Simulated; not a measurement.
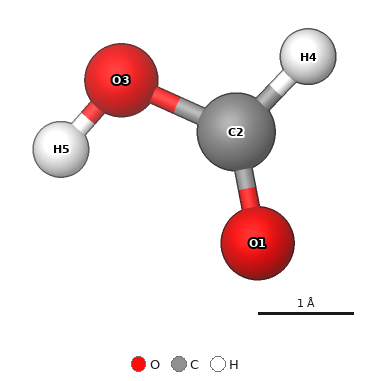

Figure 1. The starting structure (ball-and-stick view, seen on its broad side; atoms are numbered from 1 in the order of the input).

## CH2O2 (charge +1): geometry relaxation

- system: CH2O2, charge +1, multiplicity 2
- method: B3LYP/def2-SVP, UKS

The geometry comes from this level: PBE0-D4/def2-TZVP. Figures and captions count atoms from 1; the log counts them from 0 in places.

**What the program printed**
```
The last accepted step is kept in runs//last_step.txt (removed where the run ends without a failure and the disk answers)
Functional definition: B3LYP
  name "B3LYP"
  parameter a0 = 0.2
  parameter ax = 0.72
  parameter ac = 0.81
  exchange = (1 - a0 - ax)*slater_x + ax*b88_x + a0*exact_x
  correlation = (1 - ac)*vwn_rpa_c + ac*lyp_c
555 factors; integrals over basis functions are off by at most 2.3e-4 eV
mean field evaluation 1: about -5140.3652 eV, gradient 4.7e1 eV
mean field evaluation 2: about -5128.8444 eV, gradient 7.3e1 eV
mean field evaluation 4: about -5148.2650 eV, gradient 6.8e0 eV
mean field evaluation 8: about -5148.4670 eV, gradient 2.9e-1 eV
mean field evaluation 16: about -5148.4681 eV, gradient 1.5e-4 eV
mean field -5148.46806512 eV, -189.2027116361 hartree, gradient 5.7e-5 eV, S^2 0.755417; 2 other end points of the search recorded, 0 dependent functions left out
the calculation of the forces begins
reference -5148.46819895 eV, -189.2027165543 hartree; 12, 11 occupied and 40, 41 virtual orbitals, 555 factors
relax step   1: F+E_penalty+E_count = -5148.46806512 eV  Δ(F+E_penalty+E_count) = +0.000e0 eV  max|allowed force component| = 4.295e0 eV/Å  Δτ_max = 0.0000 Å  (46 SCF iters, accepted)
these checks for a lower state are left out or cut short: starts, cluster_reference, orbital_swaps, neighbouring_geometries, increment
555 factors; integrals over basis functions are off by at most 2.8e-4 eV
mean field -5148.63087438 eV, -189.2086947661 hartree, gradient 2.5e-5 eV, S^2 0.755133; 0 other end points of the search recorded, 0 dependent functions left out
the calculation of the forces begins
reference -5148.63100912 eV, -189.2086997176 hartree; 12, 11 occupied and 40, 41 virtual orbitals, 555 factors
relax step   2: F+E_penalty+E_count = -5148.63087438 eV  Δ(F+E_penalty+E_count) = -1.628e-1 eV  max|allowed force component| = 2.583e0 eV/Å  Δτ_max = 0.0334 Å  (35 SCF iters, accepted)
these checks for a lower state are left out or cut short: starts, cluster_reference, orbital_swaps, neighbouring_geometries, increment
555 factors; integrals over basis functions are off by at most 3.2e-4 eV
mean field evaluation 32: about -5148.5575 eV, gradient 4.7e0 eV
mean field -5148.72202539 eV, -189.2120445040 hartree, gradient 1.3e-5 eV, S^2 0.754619; 0 other end points of the search recorded, 0 dependent functions left out
the calculation of the forces begins
reference -5148.72215985 eV, -189.2120494453 hartree; 12, 11 occupied and 40, 41 virtual orbitals, 555 factors
relax step   3: F+E_penalty+E_count = -5148.72202539 eV  Δ(F+E_penalty+E_count) = -9.115e-2 eV  max|allowed force component| = 1.003e0 eV/Å  Δτ_max = 0.0426 Å  (35 SCF iters, accepted)
these checks for a lower state are left out or cut short: starts, cluster_reference, orbital_swaps, neighbouring_geometries, increment
555 factors; integrals over basis functions are off by at most 3.2e-4 eV
mean field -5148.73507412 eV, -189.2125240359 hartree, gradient 1.9e-5 eV, S^2 0.754739; 0 other end points of the search recorded, 0 dependent functions left out
the calculation of the forces begins
reference -5148.73520772 eV, -189.2125289457 hartree; 12, 11 occupied and 40, 41 virtual orbitals, 555 factors
relax step   4: F+E_penalty+E_count = -5148.73507412 eV  Δ(F+E_penalty+E_count) = -1.305e-2 eV  max|allowed force component| = 2.994e-1 eV/Å  Δτ_max = 0.0205 Å  (37 SCF iters, accepted)
these checks for a lower state are left out or cut short: starts, cluster_reference, orbital_swaps, neighbouring_geometries, increment
555 factors; integrals over basis functions are off by at most 3.1e-4 eV
mean field -5148.73810101 eV, -189.2126352720 hartree, gradient 1.6e-5 eV, S^2 0.754757; 0 other end points of the search recorded, 0 dependent functions left out
the calculation of the forces begins
reference -5148.73823484 eV, -189.2126401903 hartree; 12, 11 occupied and 40, 41 virtual orbitals, 555 factors
relax step   5: F+E_penalty+E_count = -5148.73810101 eV  Δ(F+E_penalty+E_count) = -3.027e-3 eV  max|allowed force component| = 4.331e-2 eV/Å  Δτ_max = 0.0204 Å  (37 SCF iters, accepted)
these checks for a lower state are left out or cut short: starts, cluster_reference, orbital_swaps, neighbouring_geometries, increment
555 factors; integrals over basis functions are off by at most 3.1e-4 eV
mean field -5148.73824604 eV, -189.2126406018 hartree, gradient 2.6e-5 eV, S^2 0.754747; 0 other end points of the search recorded, 0 dependent functions left out
the calculation of the forces begins
reference -5148.73837986 eV, -189.2126455196 hartree; 12, 11 occupied and 40, 41 virtual orbitals, 555 factors
relax step   6: F+E_penalty+E_count = -5148.73824604 eV  Δ(F+E_penalty+E_count) = -1.450e-4 eV  max|allowed force component| = 2.218e-2 eV/Å  Δτ_max = 0.0050 Å  (30 SCF iters, accepted)
these checks for a lower state are left out or cut short: starts, cluster_reference, orbital_swaps, neighbouring_geometries, increment
555 factors; integrals over basis functions are off by at most 3.1e-4 eV
mean field -5148.73829190 eV, -189.2126422871 hartree, gradient 6.9e-5 eV, S^2 0.754749; 0 other end points of the search recorded, 0 dependent functions left out
the calculation of the forces begins
reference -5148.73842575 eV, -189.2126472060 hartree; 12, 11 occupied and 40, 41 virtual orbitals, 555 factors
relax step   7: F+E_penalty+E_count = -5148.73829190 eV  Δ(F+E_penalty+E_count) = -4.586e-5 eV  max|allowed force component| = 3.093e-3 eV/Å  Δτ_max = 0.0017 Å  (25 SCF iters, accepted)
555 factors; integrals over basis functions are off by at most 3.1e-4 eV
mean field evaluation 64: about -5148.7383 eV, gradient 6.9e-5 eV
```

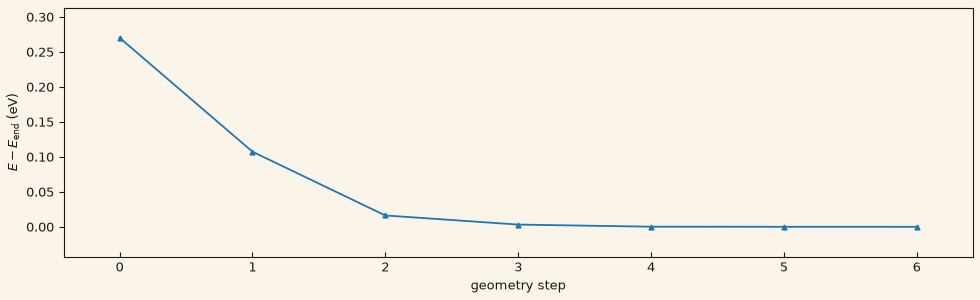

Figure 2. Progress of the relaxation, step by step (the first geometry is step 0 here and step 1 in the log).

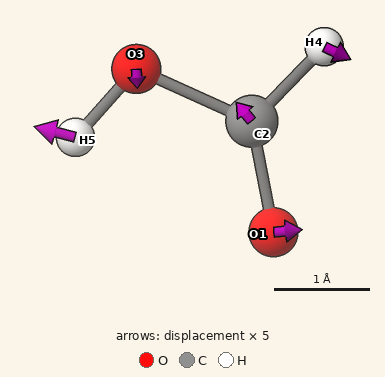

Figure 3. The starting structure with the displacements as pink arrows, magnified 5 times (ball-and-stick view, seen on its broad side). The two geometries are laid on each other by the best rigid fit. After 6 geometry steps the energy has fallen by 0.270 eV. The largest force component goes from 4.3 to 0.0031 eV/Å. H5 moves most after the best rigid fit: 0.092 Å. By element the largest moves are H 0.092 Å, O 0.063 Å, C 0.054 Å. Distances before and after: C2–O3 1.335 → 1.268 Å, O1–C2 1.194 → 1.251 Å, C2–H4 1.099 → 1.119 Å, O3–H5 0.969 → 0.987 Å. Among the angles that change: O1–C2–H4 125.1° → 115.1°, C2–O3–H5 107.3° → 116.6°, O3–C2–H4 109.8° → 118.5°. (Atoms are counted from 1 in the order of the input.)

```
mean field -5148.73829190 eV, -189.2126422871 hartree, gradient 6.9e-5 eV, S^2 0.754749; 3 other end points of the search recorded, 0 dependent functions left out
the calculation of the forces begins
reference -5148.73842575 eV, -189.2126472060 hartree; 12, 11 occupied and 40, 41 virtual orbitals, 555 factors
Total energy: -5148.73842575 eV, -189.2126472060 hartree
Atom 0 at    -0.422107    -0.479094     1.202977 Å, force    -0.000195    -0.000405     0.002195 eV/Å
Atom 1 at    -0.210653    -0.322387    -0.019798 Å, force    -0.001379    -0.002016    -0.003093 eV/Å
Atom 2 at     0.454540     0.615621    -0.554819 Å, force    -0.000481    -0.001908    -0.000747 eV/Å
Atom 3 at    -0.664594    -1.100762    -0.683826 Å, force     0.000976     0.001876     0.000880 eV/Å
Atom 4 at     0.842804     1.286612     0.055465 Å, force     0.001080     0.002453     0.000765 eV/Å
Dipole moment:     0.038666     0.045719    -0.095221 e Å
```

**Trajectory as extended XYZ (Å, eV, eV/Å), 7 frames, from step=1 to step=7**
```
5
Properties=species:S:1:pos:R:3:forces:R:3 step=1 energy=-5148.46807
O    -0.3871   -0.4257    1.2053   -0.4870  -0.3701   2.7474
C    -0.2309   -0.3472    0.0240    1.7039   2.0092  -4.2953
O     0.4570    0.6133   -0.5980   -1.2517  -1.7203   1.3361
H    -0.6318   -1.0550   -0.7151   -0.5858  -0.8861   0.0233
H     0.7928    1.2147    0.0838    0.6206   0.9673   0.1885
5
Properties=species:S:1:pos:R:3:forces:R:3 step=2 energy=-5148.63087
O    -0.3920   -0.4322    1.2126   -0.2934  -0.2862   1.1852
C    -0.2264   -0.3429    0.0064    1.1260   1.3624  -2.5830
O     0.4550    0.6123   -0.5834   -0.8228  -1.0848   1.2225
H    -0.6478   -1.0797   -0.7177   -0.2609  -0.3520   0.3286
H     0.8113    1.2425    0.0822    0.2511   0.3605  -0.1532
5
Properties=species:S:1:pos:R:3:forces:R:3 step=3 energy=-5148.72203
O    -0.4022   -0.4491    1.2016   -0.1743  -0.2298   0.2516
C    -0.2122   -0.3256   -0.0273   -0.4624  -0.6928   0.0933
O     0.4468    0.6044   -0.5490    0.6879   1.0034  -0.3096
H    -0.6671   -1.1065   -0.6985    0.0636   0.1282   0.2254
H     0.8347    1.2768    0.0732   -0.1148  -0.2090  -0.2608
5
Properties=species:S:1:pos:R:3:forces:R:3 step=4 energy=-5148.73507
O    -0.4135   -0.4662    1.2023   -0.0800  -0.1110   0.0740
C    -0.2144   -0.3287   -0.0243    0.1104   0.1691   0.0227
O     0.4544    0.6163   -0.5470   -0.1167  -0.2170  -0.2994
H    -0.6677   -1.1063   -0.6904    0.0285   0.0484   0.0333
H     0.8412    1.2849    0.0594    0.0577   0.1105   0.1694
5
Properties=species:S:1:pos:R:3:forces:R:3 step=5 energy=-5148.73810
O    -0.4249   -0.4831    1.2041    0.0150   0.0208  -0.0063
C    -0.2100   -0.3212   -0.0172   -0.0275  -0.0433  -0.0387
O     0.4545    0.6154   -0.5545   -0.0091  -0.0168  -0.0150
H    -0.6635   -1.0988   -0.6840    0.0025   0.0053   0.0211
H     0.8438    1.2878    0.0516    0.0191   0.0341   0.0389
5
Properties=species:S:1:pos:R:3:forces:R:3 step=6 energy=-5148.73825
O    -0.4220   -0.4795    1.2022   -0.0064   0.0077   0.0116
C    -0.2117   -0.3212   -0.0204    0.0222  -0.0183   0.0051
O     0.4544    0.6163   -0.5552   -0.0085  -0.0012   0.0000
H    -0.6641   -1.1016   -0.6827   -0.0079   0.0065  -0.0146
H     0.8433    1.2861    0.0560    0.0006   0.0053  -0.0021
5
Properties=species:S:1:pos:R:3:forces:R:3 step=7 energy=-5148.73829
O    -0.4221   -0.4791    1.2030   -0.0002  -0.0004   0.0022
C    -0.2107   -0.3224   -0.0198   -0.0014  -0.0020  -0.0031
O     0.4545    0.6156   -0.5548   -0.0005  -0.0019  -0.0007
H    -0.6646   -1.1008   -0.6838    0.0010   0.0019   0.0009
H     0.8428    1.2866    0.0555    0.0011   0.0025   0.0008
```

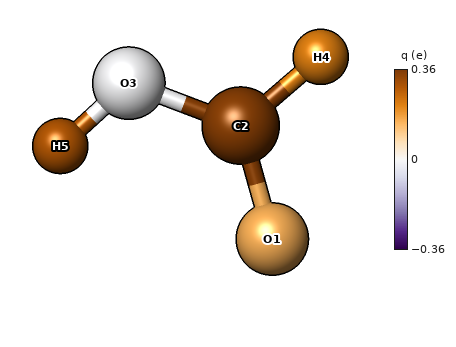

Figure 4. Mulliken charges, as the colour of each atom (ball-and-stick view, seen at a tilt; atoms are numbered from 1 in the order of the input). By element: O −0.01 to +0.15, C +0.34 and H +0.22 to +0.29 e.

The run was set up as follows.

**Input file**
```yaml
crystal:
  periodic: [false, false, false]
  atoms:
    - {symbol: O, position_ang: [-0.387130, -0.425720, 1.205310]}
    - {symbol: C, position_ang: [-0.230880, -0.347230, 0.024010]}
    - {symbol: O, position_ang: [0.456980, 0.613310, -0.598030]}
    - {symbol: H, position_ang: [-0.631770, -1.055030, -0.715060]}
    - {symbol: H, position_ang: [0.792790, 1.214660, 0.083770]}
basis:
  gaussian:
    orbitals: def2-SVP
total_charge: 1
magnetization:
  spin_polarized: true
  initial_magnetization: 1
hamiltonian:
  xc: {name: B3LYP}
relax: {}
```

Command:
```bash
dft run run.yaml --threads 1 --pin off --max-ram 3480MiB --events-out events.jsonl --progress --plain --runs-dir runs
```

**Results in brief**

```csv
quantity,value
outcome,converged
total energy,−189.212647 hartree
basis functions,52
largest force,0.004 eV/Å
⟨S²⟩,0.755
SCF solution under orbital rotations,stable
hardware,"1 thread of Arm Neoverse V2, 24 GiB of memory available, shared host"
wall time,14 s
peak memory,0.12 GiB
```
